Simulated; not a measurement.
```sh
dft run in.yaml --threads 2 --pin off --events-out ev --progress --plain --max-ram 4352MiB
```

```yaml
crystal:
  periodic: [false, false, false]
  atoms:
    - {symbol: Si, position_ang: [-0.820473, 0.371973, -0.778046]}
    - {symbol: C, position_ang: [0.184426, -0.335426, 0.357930]}
    - {symbol: S, position_ang: [1.014582, -0.452943, 1.780894]}
    - {symbol: H, position_ang: [-1.526583, -0.451615, -1.779736]}
    - {symbol: H, position_ang: [-1.040706, 1.831605, -0.920771]}
    - {symbol: H, position_ang: [2.188754, -0.963594, 1.339728]}
basis:
  gaussian: {orbitals: def2-TZVPP}
magnetization: {spin_polarized: true, initial_magnetization: 1}
hamiltonian: {xc: pbe, dispersion: d4}
```

What structure does this define?

Formula CH3SSi. The point group is C1. It is an open-shell species. Coordination: 1 Si trigonal planar; 1 C bent; 1 S bent.

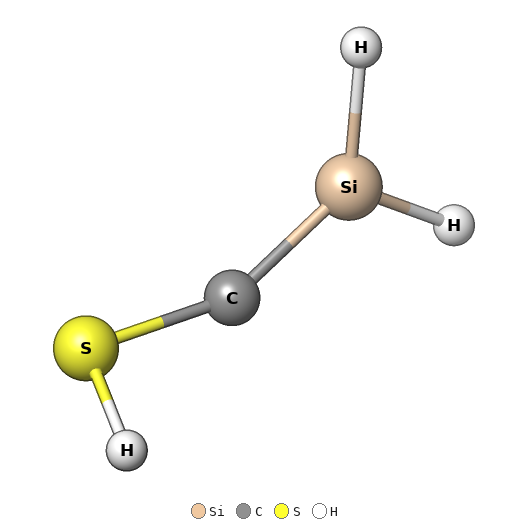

Run time: the PBE-D4/def2-TZVPP run behind this (6 atoms in its input) took 2.7 s of wall time on 2 threads of Arm Neoverse V1. The host was shared, so the time is rough. The program was a development build.
